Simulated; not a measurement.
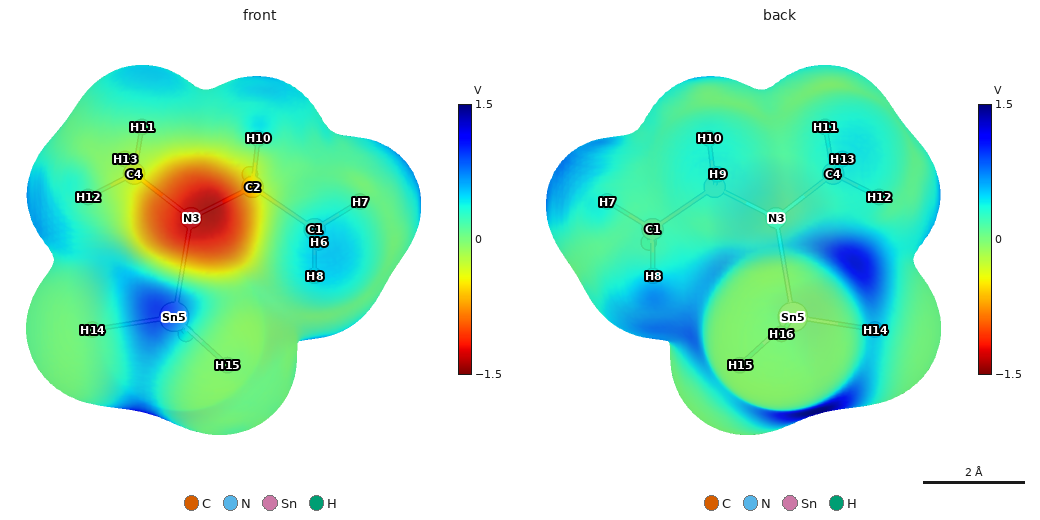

Figure. C$_{3}$H$_{11}$NSn. The electrostatic potential painted on the density surface at 0.002 e/bohr³, seen from the front and from behind; red is negative and blue positive.

Geometry: PBE0-D4/def2-TZVP; core potentials replace the inner electrons of Sn.

All numbers below come from an electronic-structure code, RKS PBE0-D4/def2-TZVPP.

Input

```
crystal:
  periodic: [false, false, false]
  atoms:
    - {symbol: C, position_ang: [-0.002480, 1.995748, -0.043252]}
    - {symbol: C, position_ang: [0.858614, 0.751894, -0.001536]}
    - {symbol: N, position_ang: [0.149461, -0.447744, -0.388799]}
    - {symbol: C, position_ang: [1.033575, -1.589913, -0.435653]}
    - {symbol: Sn, position_ang: [-1.698888, -0.794000, 0.394215]}
    - {symbol: H, position_ang: [-0.467849, 2.113395, -1.024432]}
    - {symbol: H, position_ang: [0.599544, 2.883120, 0.162545]}
    - {symbol: H, position_ang: [-0.797663, 1.969518, 0.709435]}
    - {symbol: H, position_ang: [1.314010, 0.656115, 1.002174]}
    - {symbol: H, position_ang: [1.700963, 0.880679, -0.697687]}
    - {symbol: H, position_ang: [1.833522, -1.412904, -1.167159]}
    - {symbol: H, position_ang: [0.495569, -2.486365, -0.753122]}
    - {symbol: H, position_ang: [1.523701, -1.813476, 0.528011]}
    - {symbol: H, position_ang: [-2.051070, -2.401324, -0.054746]}
    - {symbol: H, position_ang: [-2.812811, 0.299506, -0.290311]}
    - {symbol: H, position_ang: [-1.701300, -0.626847, 2.104617]}
basis:
  gaussian: {orbitals: def2-TZVPP}
hamiltonian: {xc: pbe0, dispersion: d4}
output: {orbitals: {seedname: orbitals}}
```

Launched as:

```sh
dft run in.yaml --threads 4 --pin off --events-out ev --progress --plain --max-ram 11315MiB
```

Where is the surface potential most negative and most positive?

The most negative region (about −1.3 V) lies over N3, the most positive (about +1.4 V) over Sn5. N3 is a likely acceptor of a hydrogen bond.

Run time: a run of the PBE0-D4/def2-TZVPP single point behind this (16 atoms in its input) took 4.3 s on 4 threads of Arm Neoverse V2. The host was shared, so the time is rough. The program was a development build.
